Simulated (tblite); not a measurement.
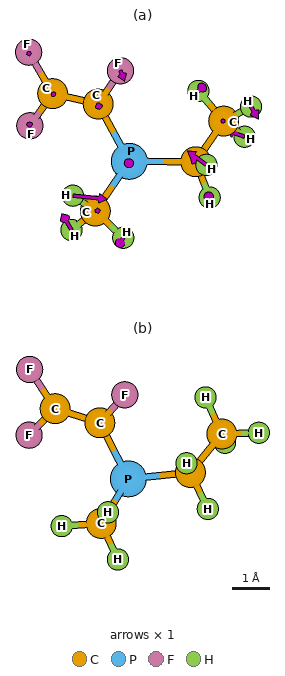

The structure of C₅H₈F₃P before (top) and after (bottom) a relaxation, at one scale. The purple arrows give the displacements, at their true length.

Style: ball-and-stick. Shown at a tilt.

Method: GFN2-xTB geometry optimisation, gas phase in tblite. 

Question: What changed between the two?

Answer: The atom that moves furthest after the best rigid fit is an H atom (0.96 Å). By element the largest moves are H 0.96 Å, P 0.39 Å, F 0.35 Å, C 0.24 Å. Some distances before and after: C–H 1.141 → 1.094 Å, C–P 1.818 → 1.858 Å, C–H 1.122 → 1.088 Å, C–F 1.378 → 1.347 Å. Among the angles between lasting bonds that change: C–P–C 114.2° → 98.3°, F–C–F 118.7° → 110.8°, C–P–C 104.1° → 96.6°. Among other motions, groups turn about C–C by about 50°. The energy falls by 1.127 eV in 102 geometry steps.

The GFN2-xTB geometry optimisation behind this (17 atoms in its input) needed 0.58 s (wall time) on one thread of Arm Neoverse V2, with a peak memory of 0.18 GiB. The host was shared with other jobs.
